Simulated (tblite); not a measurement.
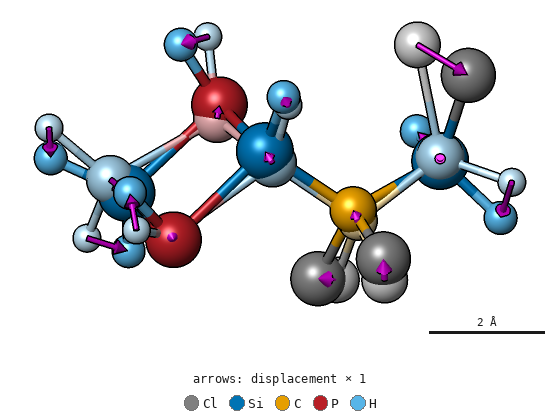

A relaxation of CH7Cl3P2Si3. The starting structure is drawn faded, the final one solid; purple arrows show the displacements, at their true length. The two geometries are superimposed by the best rigid fit.

The picture is a ball-and-stick view, seen from a free direction.

Method: tblite 0.8.0, GFN2-xTB geometry optimisation, gas phase. 

Q: What happened in the run?

A: Over 140 geometry steps the energy falls by 0.968 eV. The largest move after the best rigid fit is that of a Cl atom, 1.14 Å. By element the largest moves are Cl 1.14 Å, H 1.10 Å, Si 0.39 Å, P 0.25 Å, C 0.24 Å. Some distances before and after: Cl–Si 3.298 → 3.803 Å, Cl–Si 2.081 → 1.998 Å, P–Si 2.204 → 2.275 Å, H–P 1.450 → 1.382 Å. Bond angles that change, for instance: Si–P–H 116.1° → 94.6°, Si–P–H 111.6° → 94.5°, Si–P–H 112.1° → 95.4°. Among other motions, torsion angles change about C–Si by about 40°, P–Si by about 20°, P–Si by about 20°. Cost: 4.5 s on 1 thread of Arm Neoverse N1 (shared host).
